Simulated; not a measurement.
# Run report: In₃₀Li₂P₃₂, geometry relaxation (part 1 of 3)

The run: geometry relaxation of In₃₀Li₂P₃₂ (defect cell, 64 atoms in the cell). Method and program: DFT, PBEsol, PAW, plane waves.

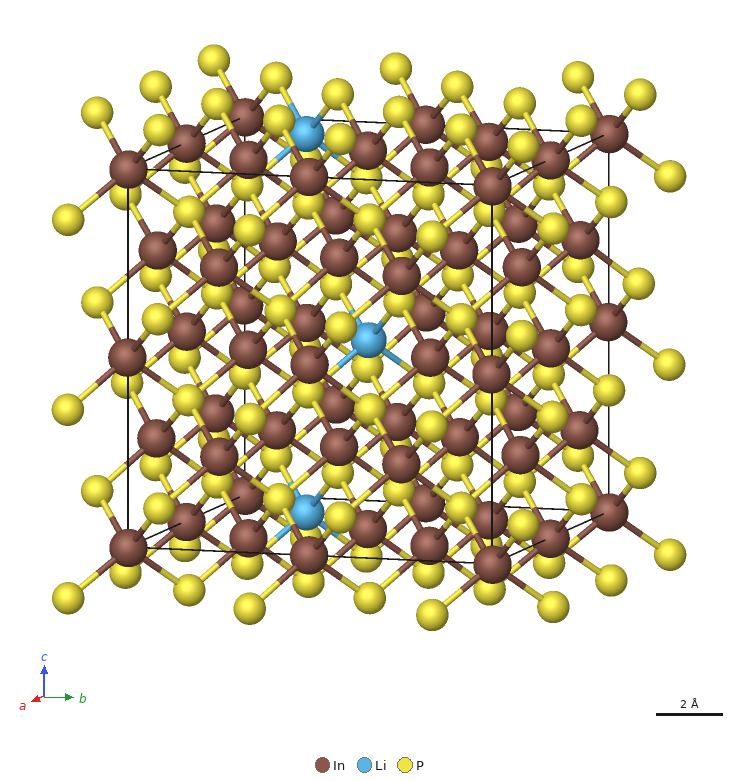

**Figure 1.** The input geometry (ball-and-stick view of the cell of the calculation, seen slightly off an axis; bonded neighbours outside the cell are drawn too). Near neighbours in the crystal (not all of them lie inside the picture): In has 4 P at 2.47 to 2.61 Å; Li has 4 P at 2.52 to 2.57 Å; P has 3 In at 2.48 to 2.61 Å and 1 Li at 2.52 to 2.57 Å; P has 4 In at 2.47 to 2.60 Å.

**Input**
```yaml
crystal:
  lattice:
    - [11.756020, 0.000000, 0.000000]
    - [0.000000, 11.756020, 0.000000]
    - [0.000000, 0.000000, 11.756020]
  atoms:
    - { symbol: In, position: [0.998306, 0.000920, 0.997304] }
    - { symbol: In, position: [0.997793, 0.997606, 0.500195] }
    - { symbol: In, position: [0.000066, 0.497584, 0.999998] }
    - { symbol: In, position: [0.001203, 0.499327, 0.504212] }
    - { symbol: In, position: [0.499611, 0.000539, 0.996967] }
    - { symbol: In, position: [0.500896, 0.001400, 0.500461] }
    - { symbol: In, position: [0.498726, 0.498191, 0.000327] }
    - { symbol: In, position: [0.252211, 0.251347, 0.500224] }
    - { symbol: In, position: [0.249434, 0.750937, 0.000335] }
    - { symbol: In, position: [0.249186, 0.752701, 0.500725] }
    - { symbol: In, position: [0.749286, 0.250614, 0.999558] }
    - { symbol: In, position: [0.748798, 0.249217, 0.497544] }
    - { symbol: In, position: [0.748556, 0.747603, 0.001482] }
    - { symbol: In, position: [0.752815, 0.750937, 0.499612] }
    - { symbol: In, position: [0.249747, 0.999260, 0.249390] }
    - { symbol: In, position: [0.248871, 0.001973, 0.751389] }
    - { symbol: In, position: [0.246752, 0.497899, 0.248389] }
    - { symbol: In, position: [0.250530, 0.501828, 0.748307] }
    - { symbol: In, position: [0.751801, 0.998501, 0.252802] }
    - { symbol: In, position: [0.750543, 0.001763, 0.749279] }
    - { symbol: In, position: [0.750608, 0.499963, 0.251946] }
    - { symbol: In, position: [0.747762, 0.499425, 0.751685] }
    - { symbol: In, position: [0.998977, 0.250752, 0.249582] }
    - { symbol: In, position: [0.002205, 0.250718, 0.749821] }
    - { symbol: In, position: [0.998500, 0.750480, 0.251882] }
    - { symbol: In, position: [0.997697, 0.751282, 0.749404] }
    - { symbol: In, position: [0.497109, 0.247557, 0.249841] }
    - { symbol: In, position: [0.500988, 0.251167, 0.749687] }
    - { symbol: In, position: [0.496627, 0.749874, 0.254085] }
    - { symbol: In, position: [0.501344, 0.749567, 0.748387] }
    - { symbol: Li, position: [0.499986, 0.500905, 0.499731], spin: 0.4 }
    - { symbol: Li, position: [0.249434, 0.249513, 0.998817], spin: 0.4 }
    - { symbol: P, position: [0.124549, 0.126327, 0.124628], spin: 0.4 }
    - { symbol: P, position: [0.127323, 0.123119, 0.625037] }
    - { symbol: P, position: [0.127800, 0.624601, 0.123384] }
    - { symbol: P, position: [0.126042, 0.625620, 0.625235] }
    - { symbol: P, position: [0.623934, 0.125113, 0.124453] }
    - { symbol: P, position: [0.624868, 0.124441, 0.624240] }
    - { symbol: P, position: [0.626428, 0.624615, 0.125996] }
    - { symbol: P, position: [0.623557, 0.624915, 0.624966], spin: 0.4 }
    - { symbol: P, position: [0.371926, 0.374946, 0.126281], spin: 0.4 }
    - { symbol: P, position: [0.376469, 0.371397, 0.624880], spin: 0.4 }
    - { symbol: P, position: [0.376805, 0.876339, 0.125158] }
    - { symbol: P, position: [0.374167, 0.875389, 0.624735] }
    - { symbol: P, position: [0.875951, 0.375517, 0.125923] }
    - { symbol: P, position: [0.873495, 0.378807, 0.623931] }
    - { symbol: P, position: [0.874577, 0.875162, 0.124903] }
    - { symbol: P, position: [0.876931, 0.876502, 0.623845] }
    - { symbol: P, position: [0.375531, 0.121172, 0.377370] }
    - { symbol: P, position: [0.375192, 0.127300, 0.875349], spin: 0.4 }
    - { symbol: P, position: [0.375560, 0.626895, 0.374848], spin: 0.4 }
    - { symbol: P, position: [0.380094, 0.626727, 0.874628] }
    - { symbol: P, position: [0.873061, 0.125228, 0.376194] }
    - { symbol: P, position: [0.872441, 0.127496, 0.873907] }
    - { symbol: P, position: [0.875073, 0.625058, 0.374249] }
    - { symbol: P, position: [0.873981, 0.623739, 0.875361] }
    - { symbol: P, position: [0.127572, 0.377714, 0.372798] }
    - { symbol: P, position: [0.127175, 0.375220, 0.871145], spin: 0.4 }
    - { symbol: P, position: [0.125580, 0.875206, 0.374496] }
    - { symbol: P, position: [0.124153, 0.875727, 0.876305] }
    - { symbol: P, position: [0.628588, 0.376393, 0.374204], spin: 0.4 }
    - { symbol: P, position: [0.622889, 0.375039, 0.872704] }
    - { symbol: P, position: [0.622942, 0.876730, 0.376584] }
    - { symbol: P, position: [0.626869, 0.873670, 0.875139] }
  symmetry: { detect: false }
kpoints:
  mp_grid: { grid: [1, 1, 1], shift: [0.25, 0.25, 0.25] }
hamiltonian:
  xc: pbesol
magnetization:
  spin_polarized: true
scf:
  occupations: { method: fermi_dirac, width: 0.01 }
relax:
  f_tol: 0.03
  max_steps: 80
  escape_saddle: false
  adjacent_minimum: "off"
output:
  forces: true
  eigenvalues: true
  populations: true
```

Hardware: 1 × NVIDIA H100 80GB HBM3, 4 threads of AMD EPYC, 65 GiB of memory available, shared host.

Launch command:
```bash
dft run in.yaml --threads 4 --pin off --max-ram 61750MiB --runs-dir r --events-out ev --progress --plain --backend cuda --devices 0, --max-vram 37GiB
```

**The program's output**
```
Pseudopotentials: kind: paw
Functional definition: PBEsol
  exchange = pbesol_x
  correlation = pbesol_c
Crystal: 64 atoms, lattice volume = 1624.729 Å³
Basis set: ecut = 420 eV, 31559 PW (Γ), exchange–correlation on 160×160×160 points (8 copies of the dense FFT grid, shifted against one another)
Bands: 344, of which v1, the nominal top of the filled ones, is band 278 counted from 1 (277 counted from 0)
Symmetry: 1 space group operations
k-points: 1
Non-local potential: In, projectors of the file, l = 0: 2, l = 1: 2, l = 2: 2, l = 3: 2
Non-local potential: Li, projectors of the file, l = 0: 3, l = 1: 2, l = 2: 1
Non-local potential: P, projectors of the file, l = 0: 2, l = 1: 2, l = 2: 2
PAW form: soft (Blöchl's): semilocal exchange-correlation on the pseudo side does not see the compensation charge
PAW frozen core: In, regenerated for the run's functional, and the local potential with it (the file was generated under x = pbe(κ = 0.804, μ = 0.2195149727645171), c = pbe(β = 0.06672455060314922))
PAW frozen core: P, regenerated for the run's functional, and the local potential with it (the file was generated under x = pbe(κ = 0.804, μ = 0.2195149727645171), c = pbe(β = 0.06672455060314922))
PAW one-centre angular grid: In, 590 points (default); XC on 64 Gauss nodes
PAW one-centre angular grid: Li, 110 points (default); XC on 64 Gauss nodes
PAW one-centre angular grid: P, 110 points (default); XC on 64 Gauss nodes
Initial density: superposition of atomic densities (chi_scale 0.1, normalization cell, long waves kept (reshape's long-wave potential 0.13 eV rms))
Starting moments: Σ|m| = 4 μB on 10 of 64 sites
Initial wavefunctions: pseudopotential atomic-orbital guess
Functional: x = pbesol(κ = 0.804, μ = 0.12345679012345678), c = pbesol(β = 0.046)
SCF iter   1: F=—  HF=-189873.201678 eV  |F-HF|=—  |Δ(HF+E_count)|=         —  Δρ=2.14e-2 (↑1.85e-2 ↓2.14e-2)  dr2=5.25e1  dr2_m=7.37e-1  M=0.000 μB ∫|m|=1.026 μB  β_m=0.30  ethr=3.10e-3  ⟨swp⟩=7.0  Hψ=2989  notcnv=0  defer=2
preconditioner: auto → Resta (q_TF=auto, 2.282 Å⁻¹)  ε∞=4.0  [insulator: Δε(μ)=0.282 eV  Ē_g=12.517 eV  σ=0.010 eV  W_gap=1.00  n_scr=340 (ndim 8)  ℏωp=21.6 eV  f_vac=0.000  D(μ)=0.00/eV (n_scr^D=0)  ε∞_Penn≈4.0]
spin=Collinear: Resta preconditioning applied to the charge; magnetization (m = ρ↑ − ρ↓) channel mixes plain (no charge-response kernel on spin).
SCF iter   2: F=—  HF=-189863.633121 eV  |F-HF|=—  |Δ(HF+E_count)|=    9.57e0  Δρ=1.43e-2 (↑1.27e-2 ↓1.43e-2)  dr2=1.73e1  dr2_m=3.67e-1  M=0.000 μB ∫|m|=0.933 μB  β_m=0.30  ethr=3.10e-3  ⟨swp⟩=3.0  Hψ=1048  notcnv=0  defer=118
SCF iter   3: F=—  HF=-189859.441407 eV  |F-HF|=—  |Δ(HF+E_count)|=    4.19e0  Δρ=6.79e-3 (↑6.74e-3 ↓6.79e-3)  dr2=2.05e0  dr2_m=1.87e-1  M=0.000 μB ∫|m|=0.751 μB  β_m=0.30  ethr=3.10e-3  ⟨swp⟩=3.0  Hψ=844  notcnv=0  defer=118
SCF iter   4: F=—  HF=-189859.272957 eV  |F-HF|=—  |Δ(HF+E_count)|=   1.68e-1  Δρ=3.53e-3 (↑3.18e-3 ↓3.53e-3)  dr2=5.97e-1  dr2_m=9.59e-2  M=0.000 μB ∫|m|=0.588 μB  β_m=0.30  ethr=3.69e-4  ⟨swp⟩=3.0  Hψ=938  notcnv=0  defer=118
SCF iter   5: F=—  HF=-189859.266286 eV  |F-HF|=—  |Δ(HF+E_count)|=   6.67e-3  Δρ=2.36e-3 (↑2.36e-3 ↓2.25e-3)  dr2=1.81e-1  dr2_m=4.95e-2  M=0.000 μB ∫|m|=0.485 μB  β_m=0.30  ethr=1.07e-4  ⟨swp⟩=3.0  Hψ=732  notcnv=0  defer=118
SCF iter   6: F=—  HF=-189859.283254 eV  |F-HF|=—  |Δ(HF+E_count)|=   1.70e-2  Δρ=1.48e-3 (↑1.48e-3 ↓1.40e-3)  dr2=3.45e-2  dr2_m=2.59e-2  M=0.000 μB ∫|m|=0.385 μB  β_m=0.30  ethr=3.26e-5  ⟨swp⟩=3.0  Hψ=1140  notcnv=0  defer=118
SCF iter   7: F=—  HF=-189859.297674 eV  |F-HF|=—  |Δ(HF+E_count)|=   1.44e-2  Δρ=1.05e-3 (↑1.02e-3 ↓1.05e-3)  dr2=9.28e-3  dr2_m=1.36e-2  M=0.000 μB ∫|m|=0.313 μB  β_m=0.30  ethr=6.20e-6  ⟨swp⟩=3.0  Hψ=937  notcnv=0  defer=118
Mixer restart at iter 7: flushing history
spin-set hold released at iteration 7 (site moments contracting): the magnetisation degrees of freedom join the quasi-Newton model from the next iteration; the mixer history was flushed
SCF iter   8: F=—  HF=-189859.302051 eV  |F-HF|=—  |Δ(HF+E_count)|=   4.38e-3  Δρ=7.54e-4 (↑7.52e-4 ↓7.54e-4)  dr2=5.41e-3  dr2_m=7.22e-3  M=0.000 μB ∫|m|=0.257 μB  β_m=0.65  ethr=1.67e-6  ⟨swp⟩=2.0  Hψ=1250  notcnv=0  defer=118
SCF iter   9: F=—  HF=-189859.313775 eV  |F-HF|=—  |Δ(HF+E_count)|=   1.17e-2  Δρ=2.28e-4 (↑1.35e-4 ↓2.28e-4)  dr2=1.00e-2  dr2_m=1.26e-4  M=0.000 μB ∫|m|=0.085 μB  β_m=0.53  ethr=9.73e-7  ⟨swp⟩=2.5  Hψ=1141  notcnv=0  defer=118
SCF iter  10: F=—  HF=-189859.313182 eV  |F-HF|=—  |Δ(HF+E_count)|=   5.93e-4  Δρ=8.19e-5 (↑8.12e-5 ↓8.19e-5)  dr2=3.04e-4  dr2_m=6.64e-5  M=0.000 μB ∫|m|=0.066 μB  β_m=0.77  ethr=9.73e-7  ⟨swp⟩=2.5  Hψ=733  notcnv=0  defer=118
SCF iter  11: F=—  HF=-189859.313601 eV  |F-HF|=—  |Δ(HF+E_count)|=   4.20e-4  Δρ=3.34e-5 (↑3.34e-5 ↓2.46e-5)  dr2=1.41e-4  dr2_m=5.96e-6  M=0.000 μB ∫|m|=0.030 μB  β_m=0.75  ethr=5.47e-8  ⟨swp⟩=2.5  Hψ=859  notcnv=0  defer=118
SCF iter  12: F=—  HF=-189859.313624 eV  |F-HF|=—  |Δ(HF+E_count)|=   2.23e-5  Δρ=1.71e-5 (↑1.71e-5 ↓1.57e-5)  dr2=5.50e-5  dr2_m=1.76e-6  M=0.000 μB ∫|m|=0.020 μB  β_m=0.66  ethr=2.53e-8  ⟨swp⟩=2.0  Hψ=772  notcnv=0  defer=118
SCF iter  13: F=—  HF=-189859.313623 eV  |F-HF|=—  |Δ(HF+E_count)|=   9.84e-7  Δρ=9.18e-6 (↑7.71e-6 ↓9.18e-6)  dr2=1.94e-6  dr2_m=9.58e-7  M=0.000 μB ∫|m|=0.015 μB  β_m=0.81  ethr=4.05e-9  ⟨swp⟩=15.0  Hψ=3519  notcnv=0
SCF iter  14: F=—  HF=-189859.313625 eV  |F-HF|=—  |Δ(HF+E_count)|=   2.75e-6  Δρ=7.20e-6 (↑7.20e-6 ↓4.17e-6)  dr2=3.11e-6  dr2_m=3.98e-7  M=0.000 μB ∫|m|=0.011 μB  β_m=0.81  ethr=3.49e-10  ⟨swp⟩=3.0  Hψ=1450  notcnv=0
SCF iter  15: F=—  HF=-189859.313626 eV  |F-HF|=—  |Δ(HF+E_count)|=   7.62e-7  Δρ=5.82e-6 (↑1.98e-6 ↓5.82e-6)  dr2=1.94e-6  dr2_m=2.02e-7  M=0.000 μB ∫|m|=0.008 μB  β_m=0.79  ethr=3.49e-10  ⟨swp⟩=3.0  Hψ=1274  notcnv=0
SCF iter  16: F=-189859.313626 eV  HF=-189859.313627 eV  |F-HF|=4.47e-7  |Δ(HF+E_count)|=   4.69e-7  Δρ=3.12e-6 (↑3.12e-6 ↓2.21e-6)  dr2=6.14e-7  dr2_m=8.14e-8  M=0.000 μB ∫|m|=0.005 μB  ethr=3.49e-10  ⟨swp⟩=3.5  Hψ=1322  notcnv=0
WARN: the starting moments were not kept: the SCF closed with an absolute magnetisation of 5.0e-3 μB, where they sum to 4 μB in size (10 sites). That is at most 0.1 of that sum. Measured as dr2_m measures the in/out step, that magnetisation stands 4.0e-7 eV from none, at or under the dr2_threshold of 2.3e-5 eV: it is no larger than a step whose dr2_m would equal this threshold. The system may hold
SCF 1 converged in 16 iterations: F = -189859.313626 eV  dr2 = 6.14e-7
  greatest PAW one-centre occupation: 1.000 electrons in one spin orbital (limit 2), on the Li atom at site 31 (counted from 0), in its partial waves of l = 0
relax step   1: F+E_penalty+E_count = -189859.31362624 eV  Δ(F+E_penalty+E_count) = +0.000e0 eV  max|allowed force component| = 1.005e0 eV/Å  Δτ_max = 0.0000 Å  (16 SCF iters, dr2 threshold 2.25e-5 eV, accepted)
Initial density: handed on by an earlier stage of this run
Starting moments: Σ|m| = 4 μB on 10 of 64 sites; this step starts from the density that it was given
Initial wavefunctions: those handed on with the density
iter 1 solved again at ethr=8.02e-5 eV; its pass at ethr=3.10e-3 eV (dr2=4.46e-1 eV) is discarded
SCF iter   1: F=—  HF=-189860.052996 eV  |F-HF|=—  |Δ(HF+E_count)|=         —  Δρ=2.58e-3 (↑2.46e-3 ↓2.58e-3)  dr2=4.48e-1  dr2_m=9.61e-3  M=0.000 μB ∫|m|=0.109 μB  β_m=0.30  ethr=8.02e-5  ⟨swp⟩=2.0  Hψ=2564  notcnv=0  defer=118
preconditioner: auto → Resta (q_TF=auto, 2.282 Å⁻¹)  ε∞=3.8  [insulator: Δε(μ)=0.302 eV  Ē_g=13.030 eV  σ=0.010 eV  W_gap=1.00  n_scr=340 (ndim 8)  ℏωp=21.6 eV  f_vac=0.008  D(μ)=0.00/eV (n_scr^D=0)  ε∞_Penn≈3.8]
spin=Collinear: Resta preconditioning applied to the charge; magnetization (m = ρ↑ − ρ↓) channel mixes plain (no charge-response kernel on spin).
the starting moments were not kept: the SCF closed with an absolute magnetisation of 3.1e-4 μB, where they sum to 4 μB in size (10 sites). That is at most 0.1 of that sum. Measured as dr2_m measures the in/out step, that magnetisation stands 1.1e-9 eV from none, at or under the dr2_threshold of 6.3e-5 eV: it is no larger than a step whose dr2_m would equal this threshold.
relax step   2: F+E_penalty+E_count = -189859.96131238 eV  Δ(F+E_penalty+E_count) = -6.477e-1 eV  max|allowed force component| = 2.042e-1 eV/Å  Δτ_max = 0.1940 Å  (8 SCF iters, dr2 threshold 6.32e-5 eV, accepted)
```
